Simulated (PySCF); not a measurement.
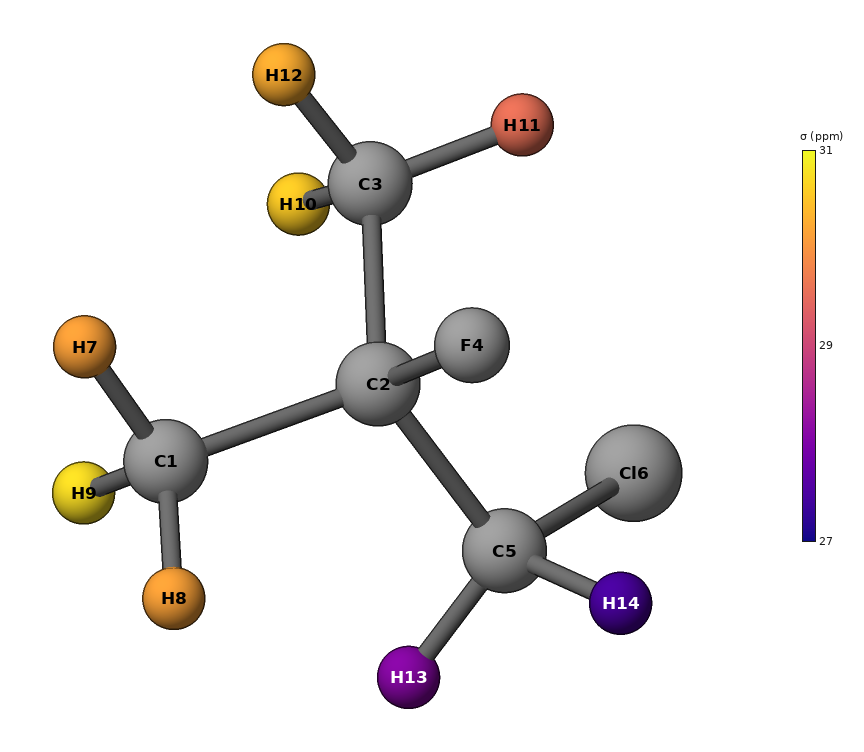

Atoms are coloured by their isotropic NMR shieldings (H only, the others grey). Geometry: an image of a reaction path computed with GFN2-xTB, not a minimum. Level of theory: GIAO PBE0/pcSseg-1 NMR shielding, non-relativistic, gas phase (PySCF 2.14.0).

List the isotropic NMR shieldings of the H atoms.

| atom | σ (ppm) |
| --- | --- |
| H7 | 30.14 |
| H8 | 30.14 |
| H9 | 30.74 |
| H10 | 30.57 |
| H11 | 29.57 |
| H12 | 30.28 |
| H13 | 28.11 |
| H14 | 27.49 |

Cost: the PBE0/pcSseg-1 NMR shielding run behind this (14 atoms in its input) took 12 s of wall time on one thread (processor not recorded).
